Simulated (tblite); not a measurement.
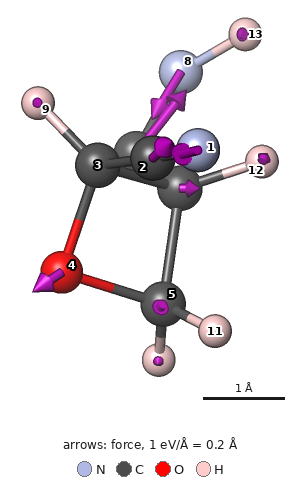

Starting geometry of C₅H₅N₂O (multiplicity 2) with the computed forces as purple arrows. The picture is a ball-and-stick view, seen from a free direction.

The calculation used GFN2-xTB geometry optimisation, gas phase in tblite. 

Question: Is this structure relaxed? If not, where do the atoms go?

Answer: It isn't relaxed: the largest force vector, on a C atom, is 5.34 eV/Å. The final displacements have little in common with the starting forces (cosine between the two patterns 0.22). The energy falls by 26.1 kcal/mol in 95 geometry steps. The atom that moves furthest after the best rigid fit is an H atom (1.24 Å). Largest moves by element: H 1.24 Å, C 0.98 Å, N 0.69 Å, O 0.30 Å. Among the contacts that change: C–N 1.289 → 1.213 Å, C–C 1.520 → 1.586 Å, C–C 1.503 → 1.540 Å, C–C 1.466 → 1.441 Å. Bond angles that change, for instance: C–C–N 118.1° → 146.6°, C–N–H 119.0° → 129.6°, C–C–C 109.6° → 119.1°. Among other motions, torsion angles change about C–C by about 85°.

Timing: the GFN2-xTB geometry optimisation behind this (13 atoms in its input) took 0.4 s (wall time) on one thread of Arm Neoverse V2, with a peak memory of 0.18 GiB. The host was shared with other jobs.
